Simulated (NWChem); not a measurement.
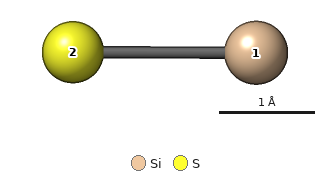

*The structure (ball-and-stick view, seen on its broad side; atoms are numbered from 1 in the order of the input).*

## Single-point calculation of SiS

The run: single-point calculation of SiS (silylene, thioxo-), SMILES [Si-]#[S+]. Method and program: MP2/pc-0, RHF (NWChem 7.3.0).

Input file:
```python
from ase import Atoms
from ase.calculators.nwchem import NWChem

molecule = Atoms(['Si', 'S'], positions=[
    [0.000000, 0.000000, 0.000000],
    [0.000000, 0.000000, 1.929321],
])

calc = NWChem(
    label='input',
    theory='direct_mp2',
    memory='2200 mb',
    basis='pc-0',
    basispar='spherical bse',
    scf={'nopen': '0', 'rhf': None, 'maxiter': '100', 'level': 'pcg 0.5 0.3 0.0', 'print': 'low'},
    mp2={'freeze': 'core 10'},
    task='energy',
)
molecule.calc = calc

e = molecule.get_potential_energy()
print(f"E = {e:.6f} eV")
```

File input.nwi:
```
title "input"

permanent_dir input

scratch_dir input

start input

geometry units angstrom nocenter noautosym noautoz
  Si 0.0000000000000000e+00 0.0000000000000000e+00 0.0000000000000000e+00
  S  0.0000000000000000e+00 0.0000000000000000e+00 1.9293210000000001e+00
end

memory 2200 mb

basis spherical bse noprint
   * library pc-0
end

scf
  nopen 0
  rhf
  maxiter 100
  level pcg 0.5 0.3 0.0
  print low
end
mp2
  freeze core 10
end

task direct_mp2 energy
```

Machine: 1 thread of Intel Xeon @ 2.50GHz (Skylake/Cascade Lake), 12 GiB of memory available, shared host.

Launched with:
```bash
export ASE_NWCHEM_COMMAND="nwchem PREFIX.nwi > PREFIX.nwo"
python run.py
```

Log:
```
E = -18672.159319 eV
```

File input.nwo:
```
Northwest Computational Chemistry Package (NWChem) 7.3.0
             --------------------------------------------------------

           Job information
           ---------------

    nwchem branch   = 7.3.0
    use scalapack   = T
    input           = input.nwi
    prefix          = input.
    data base       = input/input.db
    status          = startup
    nproc           =        1

           Memory information
           ------------------

    heap     =     72089594 doubles =      550.0 Mbytes
    stack    =     72089599 doubles =      550.0 Mbytes
    global   =    144179200 doubles =     1100.0 Mbytes (distinct from heap & stack)
    total    =    288358393 doubles =     2200.0 Mbytes
    verify   = yes
    hardfail = no

           Directory information
           ---------------------

  0 permanent = input
  0 scratch   = input

                                NWChem Input Module
                                -------------------

                                       input
                                       -----

 Scaling coordinates for geometry "geometry" by  1.889725989
 (inverse scale =  0.529177249)

                             Geometry "geometry" -> ""
                             -------------------------

 Output coordinates in angstroms (scale by  1.889725989 to convert to a.u.)

  No.       Tag          Charge          X              Y              Z
 ---- ---------------- ---------- -------------- -------------- --------------
    1 Si                  14.0000     0.00000000     0.00000000     0.00000000
    2 S                   16.0000     0.00000000     0.00000000     1.92932100

      Atomic Mass
      -----------

      Si                27.976930
      S                 31.972070

 Effective nuclear repulsion energy (a.u.)      61.4390781917

            Nuclear Dipole moment (a.u.)
            ----------------------------
        X                 Y               Z
 ---------------- ---------------- ----------------
     0.0000000000     0.0000000000    58.3342085442

            XYZ format geometry
            -------------------
     2
 geometry
 Si                    0.00000000     0.00000000     0.00000000
 S                     0.00000000     0.00000000     1.92932100

 ==============================================================================
                                internuclear distances
 ------------------------------------------------------------------------------
       center one      |      center two      | atomic units |  angstroms
 ------------------------------------------------------------------------------
    2 S                |   1 Si               |     3.64589  |     1.92932
 ------------------------------------------------------------------------------
                         number of included internuclear distances:          1
 ==============================================================================

                                 NWChem SCF Module
                                 -----------------

                                       input

  ao basis        = "ao basis"
  functions       =    26
  atoms           =     2
  closed shells   =    15
  open shells     =     0
  charge          =   0.00
  wavefunction    = RHF
  input vectors   = atomic
  output vectors  = input/input.movecs
  use symmetry    = F
  symmetry adapt  = F

 Forming initial guess at       0.0s

 Starting SCF solution at       0.2s

       Final RHF  results
       ------------------

         Total SCF energy =   -686.099216260622
      One-electron energy =  -1072.503720919283
      Two-electron energy =    324.965426466938
 Nuclear repulsion energy =     61.439078191723

        Time for solution =      0.8s

                          Direct MP2
                          ----------
          Basis functions:                       26
          Shells:                                14
          Block length:                          32
          Active occupied range:          11 -   15
          Active virtual range:           16 -   26
          MO coefficients read from:  [file]
          Operator matrices in core:             15
          AO passes required:                     1
          Use AO Integral blocking
          Twofold algorithm used

     Pass:    1     Index range:   11  -   15     Time:      0.22

          -------------------------------------------
          SCF energy                -686.099216260622
          Correlation energy          -0.089987849633
          Total MP2 energy          -686.189204110255
          -------------------------------------------

          Total MP2 time:           0.22

 Task  times  cpu:        1.2s     wall:        1.2s
 Total times  cpu:        1.2s     wall:        1.2s
```

Key numbers:

| quantity | value |
| --- | --- |
| outcome | converged |
| total energy | −686.189204 hartree |
| SCF energy | −686.099216 hartree |
| correlation energy | −0.089988 hartree |
| basis functions | 26 |
| wall time | 3 s |
| peak memory | 0.18 GiB |

Remarks:

Settings chosen away from the usual ones: level_shift set to 0.5; max_iter set to 100 (from 60).
